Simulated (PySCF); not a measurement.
# C7H7S−: a tour of settings

Aim: see how C7H7S− (`CC(=S)[c-]1cccc1`) answers to the choice of functional, basis, grid and SCF options.

The runs use PySCF 2.14.0, with density-fitted response routines of our own; the level of theory stands in each step. All values are computed, except where a source is named. Atoms count from 0, in the outputs and in this text.

## Step 1: The starting structure

15 atoms, charge -1, multiplicity 1; geometry from: GFN2-xTB.

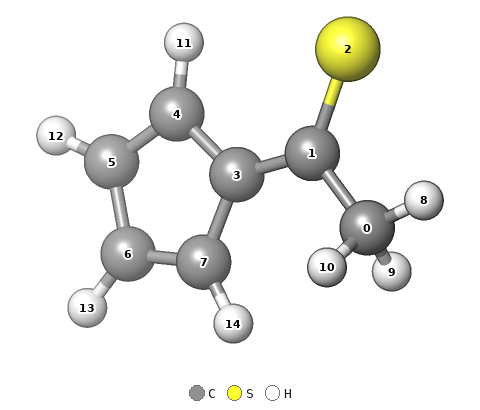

As it starts; carbon grey, sulfur yellow, hydrogen white, atoms numbered.

## Step 2: NMR shieldings: PBE0/pcSseg-1

The job: settings as JSON, then the geometry in Å.

```
{"job": {"kind": "nmr", "xc": "PBE0", "basis": "pcSseg-1"}, "charge": -1, "multiplicity": 1}
C     -2.332393     0.367247     0.109470
C     -1.268631    -0.702247     0.088662
S     -1.796644    -2.293598     0.169529
C      0.063461    -0.324938     0.005583
C      1.205677    -1.186629    -0.024538
C      2.326742    -0.414580    -0.109221
C      1.932145     0.953172    -0.135330
C      0.570260     1.014079    -0.066635
H     -3.320203    -0.086201     0.176592
H     -2.281766     0.970395    -0.798734
H     -2.188394     1.029523     0.965034
H      1.153636    -2.260888     0.014740
H      3.348598    -0.763554    -0.150970
H      2.609862     1.793545    -0.198996
H     -0.026762     1.912663    -0.067099
```

Method: GIAO PBE0/pcSseg-1 NMR shielding, non-relativistic, gas phase.

The run is started by

```sh
OMP_NUM_THREADS=1 python probes_run.py task.json out
```

One launch serves the whole session: the jobs run in the order shown.

The log of the run:

```text
coarse grid: 13568 points
cycle   1  E = -668.5042687379  dE =  1.309e+00  |g| = 5.629e-01  |ddm| = 3.980e+00
cycle   2  E = -668.4823652533  dE =  2.190e-02  |g| = 6.881e-01  |ddm| = 1.768e+00
cycle   3  E = -668.5985064573  dE = -1.161e-01  |g| = 1.362e-01  |ddm| = 8.472e-01
cycle   4  E = -668.6036232892  dE = -5.117e-03  |g| = 4.351e-02  |ddm| = 2.539e-01
cycle   5  E = -668.6040700154  dE = -4.467e-04  |g| = 1.921e-02  |ddm| = 7.502e-02
cycle   6  E = -668.6041616048  dE = -9.159e-05  |g| = 5.218e-03  |ddm| = 2.509e-02
cycle   7  E = -668.6041680784  dE = -6.474e-06  |g| = 1.123e-03  |ddm| = 6.810e-03
final grid: 127808 points
cycle   8  E = -668.6545392017  dE = -3.784e-05  |g| = 8.204e-03  |ddm| = 6.044e-02
cycle   9  E = -668.6545113072  dE =  2.789e-05  |g| = 1.251e-02  |ddm| = 2.577e-02
cycle  10  E = -668.6545564418  dE = -4.513e-05  |g| = 1.749e-03  |ddm| = 2.013e-02
cycle  11  E = -668.6545574458  dE = -1.004e-06  |g| = 2.545e-04  |ddm| = 3.259e-03
cycle  12  E = -668.6545574571  dE = -1.128e-08  |g| = 1.192e-04  |ddm| = 4.100e-04
cycle  13  E = -668.6545574606  dE = -3.520e-09  |g| = 5.041e-05  |ddm| = 2.063e-04
cycle  14  E = -668.6545574612  dE = -6.407e-10  |g| = 1.818e-05  |ddm| = 9.262e-05
converged SCF energy = -668.6545574612

GIAO shielding tensors (ppm)
atom      isotropic    diamagn.    paramagn.     s11        s22        s33       span
  0 C      150.223     248.126     -97.903    114.429    151.014    185.227     70.798
  1 C      -20.126     252.784    -272.911   -152.371    -52.713    144.704    297.075
  2 S      139.379    1058.203    -918.824   -231.611    114.090    535.658    767.268
  3 C       44.429     252.910    -208.481    -34.400     33.032    134.654    169.054
  4 C       64.690     247.676    -182.985    -32.845     71.994    154.923    187.769
  5 C       69.795     254.712    -184.918    -16.190     73.576    151.998    168.188
  6 C       71.442     253.380    -181.938    -11.593     76.311    149.608    161.202
  7 C       76.029     250.535    -174.506     -5.880     77.875    156.092    161.972
  8 H       29.672      30.082      -0.410     25.285     31.198     32.534      7.249
  9 H       28.754      30.356      -1.601     24.105     29.246     32.912      8.807
 10 H       28.754      30.354      -1.600     24.105     29.243     32.915      8.810
 11 H       24.492      32.500      -8.007     21.158     24.397     27.922      6.764
 12 H       26.058      32.033      -5.975     24.261     26.050     27.862      3.601
 13 H       26.152      32.336      -6.184     24.348     26.426     27.681      3.333
 14 H       25.723      33.815      -8.092     23.632     24.953     28.585      4.953
```

Wall time 20 s (1 thread of Arm Neoverse V2, shared host); peak memory 0.81 GiB.

Shifts follow as δ = σ(reference) − σ, with reference shieldings (ppm) from runs at the same level and on the same kind of geometry: ¹H TMS 31.72, ¹³C TMS 186.9, ³³S CS2 504. The references are single molecules in the gas phase. Atoms listed in one row are averaged.

| atoms | environment | σ (ppm) | δ (ppm) |
| --- | --- | --- | --- |
| C1 | thiocarbonyl carbon | -20.1 | 207.1 |
| C3 | substituted aromatic carbon | 44.4 | 142.5 |
| C4, C7 | aromatic CH | 70.4 | 116.6 |
| C5, C6 | aromatic CH | 70.6 | 116.3 |
| C0 | methyl carbon | 150.2 | 36.7 |
| H11, H14 | hydrogen on an aromatic CH | 25.11 | 6.61 |
| H12, H13 | hydrogen on an aromatic CH | 26.10 | 5.61 |
| H8, H9, H10 | hydrogen on a methyl carbon | 29.06 | 2.66 |
| S2 | thione sulfur | 139 | 364 |

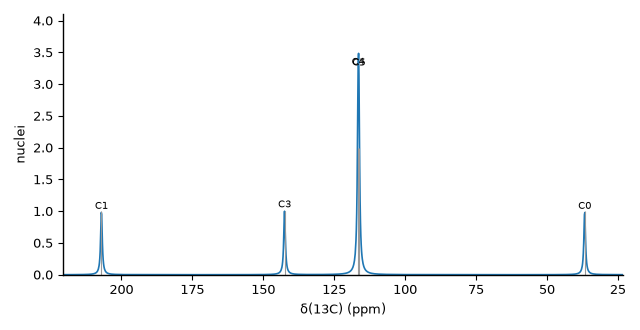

¹³C lines at the computed shifts, without couplings. Lines are broadened to a width of 0.68 ppm (Lorentzian).

The run also stored atomic charges by several schemes (e):

| atoms | Mulliken | IAO | Hirshfeld | ESP fit |
| --- | --- | --- | --- | --- |
| C0 | -0.16 | -0.43 | -0.14 | -0.33 |
| C1 | -0.30 | -0.03 | 0.01 | 0.19 |
| S2 | -0.38 | -0.41 | -0.39 | -0.57 |
| C3 | -0.11 | -0.09 | -0.08 | 0.09 |
| C4, C7 | -0.08 | -0.22 | -0.12 | -0.31 |
| C5, C6 | -0.13 | -0.24 | -0.13 | -0.25 |

Mulliken charges:

C0 -0.16; C1 -0.30; S2 -0.38; C3 -0.11; C4 -0.05; C5 -0.13; C6 -0.13; C7 -0.12; H8 0.10; H9 0.11; H10 0.11; H11 0.03; H12 0.01; H13 0.01; H14 0.01

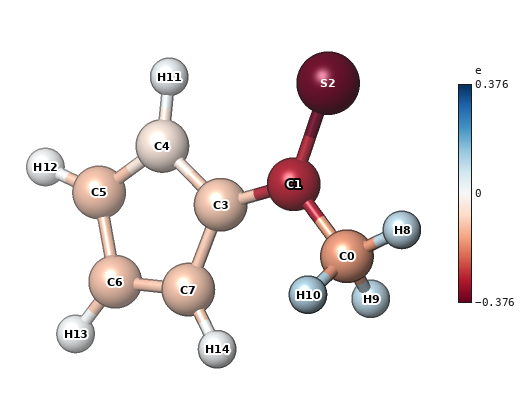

Mulliken charges, as colours on the atoms.

Mayer bond orders: C0–C1 1.06, C1–S2 1.55, C1–C3 1.25, C3–C4 1.25, C4–C5 1.58, C5–C6 1.23, C6–C7 1.57, C7–C3 1.24.

Ring of atoms C3, C4, C5, C6, C7: NICS(0) -6.8, NICS(1) -7.8, NICS(1)zz -17.4 ppm (means of both faces).

## Step 3: Ultraviolet spectrum: PBE0/def2-SVPD

Same as in step 2 but for these lines:

```diff
@@ -1,2 +1,2 @@
-{"job": {"kind": "nmr", "xc": "PBE0", "basis": "pcSseg-1"}, "charge": -1, "multiplicity": 1}
+{"job": {"kind": "uv", "xc": "PBE0", "basis": "def2-SVPD", "nstates": 6, "ntriplets": 2}, "charge": -1, "multiplicity": 1}
 C     -2.332393     0.367247     0.109470
```

Level: TDDFT PBE0/def2-SVPD, vertical, gas phase, core orbitals frozen in the response.

The log of the run:

```text
coarse grid: 13568 points
cycle   1  E = -668.2324178465  dE =  1.232e+00  |g| = 5.470e-01  |ddm| = 1.032e+01
cycle   2  E = -668.1904030654  dE =  4.201e-02  |g| = 7.158e-01  |ddm| = 4.048e+00
cycle   3  E = -668.3274977511  dE = -1.371e-01  |g| = 1.277e-01  |ddm| = 1.973e+00
cycle   4  E = -668.3320145046  dE = -4.517e-03  |g| = 4.274e-02  |ddm| = 4.613e-01
cycle   5  E = -668.3325021245  dE = -4.876e-04  |g| = 2.011e-02  |ddm| = 1.697e-01
cycle   6  E = -668.3326099722  dE = -1.078e-04  |g| = 4.284e-03  |ddm| = 6.258e-02
cycle   7  E = -668.3326144908  dE = -4.519e-06  |g| = 1.071e-03  |ddm| = 1.572e-02
final grid: 127808 points
cycle   8  E = -668.4093653447  dE = -4.188e-05  |g| = 7.940e-03  |ddm| = 2.780e-01
cycle   9  E = -668.4093332460  dE =  3.210e-05  |g| = 1.266e-02  |ddm| = 5.267e-02
cycle  10  E = -668.4093826833  dE = -4.944e-05  |g| = 1.562e-03  |ddm| = 3.629e-02
cycle  11  E = -668.4093835379  dE = -8.546e-07  |g| = 2.700e-04  |ddm| = 5.770e-03
cycle  12  E = -668.4093835538  dE = -1.595e-08  |g| = 1.127e-04  |ddm| = 1.081e-03
cycle  13  E = -668.4093835568  dE = -3.006e-09  |g| = 4.684e-05  |ddm| = 4.704e-04
cycle  14  E = -668.4093835574  dE = -5.402e-10  |g| = 1.297e-05  |ddm| = 1.385e-04
converged SCF energy = -668.4093835574

Static polarisability (au): isotropic 131.267, principal 76.346 119.269 198.186

Singlet excitations
state   eV       nm        f      main configurations
  1   2.8142    440.6   0.00007   H-1->L 0.99
  2   3.4180    362.7   0.08430   H-2->L 0.58, H->L 0.40
  3   3.6477    339.9   0.36561   H->L 0.56, H-2->L 0.41
  4   4.5127    274.7   0.01295   H->L+1 0.98
  5   4.7461    261.2   0.06145   H-1->L+1 0.91
  6   4.8834    253.9   0.00065   H-2->L+1 0.68, H->L+2 0.19, H-2->L+2 0.09

Triplet excitations (Tamm-Dancoff, eV): 2.1999 2.5562
```

Wall time 27 s (1 thread of Arm Neoverse V2, shared host); peak memory 0.97 GiB.

Frontier orbitals and where they lie:

| orbital | eV | atoms |
| --- | --- | --- |
| HOMO−3 | -3.74 | S2 30 %, C1 27 %, C3 9 % |
| HOMO−2 | -1.65 | C7 26 %, C4 24 %, C5 20 % |
| HOMO−1 | -1.47 | S2 77 %, C1 10 %, C0 5 % |
| HOMO | -1.23 | S2 35 %, C3 18 %, C6 15 % |
| LUMO | 2.78 | C1 27 %, S2 24 %, C7 8 % |
| LUMO+1 | 4.19 | C0 24 %, S2 16 %, H9 12 % |
| LUMO+2 | 4.61 | S2 32 %, C6 15 %, C5 13 % |

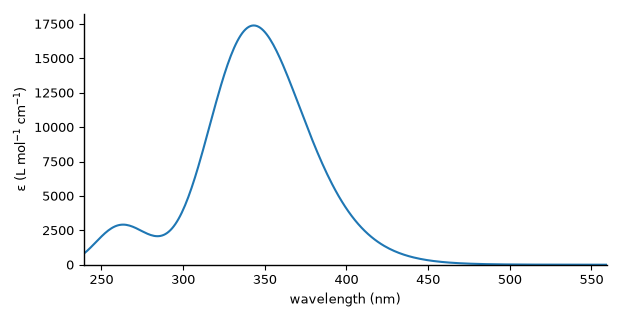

Absorption spectrum: each of the 6 states is a Gaussian band of 0.4 eV half-width at 1/e. Beyond the last state computed it falls off for lack of states.

Further results of this job:

| property | computed |
| --- | --- |
| polarisability (Å³) | 19.45 |
| HOMO–LUMO gap (eV) | 4.00 |
| −ε(HOMO) (eV) | 1.23 |

## Step 4: Shielding tensors: mPW1PW91/STO-3G

Same as in step 3 but for these lines:

```diff
@@ -1,4 +1,4 @@
-{"job": {"kind": "uv", "xc": "PBE0", "basis": "def2-SVPD", "nstates": 6, "ntriplets": 2}, "charge": -1, "multiplicity": 1}
+{"job": {"kind": "nmr", "xc": "mPW1PW91", "basis": "STO-3G", "pop": false, "scf": {"conv": 0.01, "max_cycle": 90}}, "charge": -1, "multiplicity": 1}
 C     -2.332393     0.367247     0.109470
-C     -1.268631    -0.702247     0.088662
+C     -1.800512    -0.167500     0.099066
 S     -1.796644    -2.293598     0.169529
```

With the program's defaults for keys left out, this is: GIAO mPW1PW91/STO-3G NMR shielding, non-relativistic, gas phase.

The log of the run:

```text
final grid: 127808 points
cycle   1  E = -658.9852036345  dE =  3.747e+00  |g| = 6.777e-01  |ddm| = 5.871e+00
cycle   2  E = -656.1087243845  dE =  2.876e+00  |g| = 1.986e+00  |ddm| = 6.283e+00
cycle   3  E = -658.5989518611  dE = -2.490e+00  |g| = 1.025e+00  |ddm| = 5.429e+00
cycle   4  E = -659.0324832165  dE = -4.335e-01  |g| = 7.007e-01  |ddm| = 3.415e+00
cycle   5  E = -659.2942614036  dE = -2.618e-01  |g| = 2.072e-01  |ddm| = 1.355e+00
cycle   6  E = -659.3203242609  dE = -2.606e-02  |g| = 7.192e-02  |ddm| = 6.442e-01
cycle   7  E = -659.3219112796  dE = -1.587e-03  |g| = 5.245e-02  |ddm| = 1.600e-01
converged SCF energy = -659.3219112796

GIAO shielding tensors (ppm)
atom      isotropic    diamagn.    paramagn.     s11        s22        s33       span
  0 C      120.778     271.347    -150.569     -9.400    174.609    197.125    206.525
  1 C     -752.551     269.006   -1021.557  -2214.845   -338.065    295.257   2510.102
  2 S    -7754.857    1046.510   -8801.367 -18582.599  -2814.172  -1867.800  16714.800
  3 C        0.856     258.513    -257.657   -240.173     96.929    145.812    385.985
  4 C      128.247     257.769    -129.521     63.027    128.891    192.823    129.796
  5 C      144.330     260.225    -115.895     76.772    152.716    203.502    126.730
  6 C      168.763     259.228     -90.465    100.990    199.513    205.786    104.797
  7 C      176.058     257.916     -81.858    125.620    195.718    206.835     81.215
  8 H       20.445      33.305     -12.860      2.814     22.071     36.451     33.637
  9 H       16.558      25.471      -8.914     -7.009     23.310     33.372     40.381
 10 H       16.540      25.460      -8.920     -7.013     23.298     33.335     40.348
 11 H       29.777      33.442      -3.666     24.961     25.898     38.471     13.509
 12 H       29.739      32.146      -2.407     26.095     31.064     32.057      5.962
 13 H       30.766      32.465      -1.700     26.006     30.825     35.466      9.460
 14 H       29.360      33.978      -4.618     24.725     25.001     38.353     13.628
```

Run time: 3.6 s. Hardware: 1 thread of Arm Neoverse V2, shared host.

A normal end doesn't make this result sound: one atom of the first bond was moved so that the bond is 0.5 times as long; the SCF threshold of 0.01 Eh is far too loose; the basis STO-3G is minimal. Its HOMO lies at 3.35 eV, against -1.03 eV in step 2 (PBE0/pcSseg-1), a different level, so the two don't compare directly.

(Continued in part 2 of 2.)
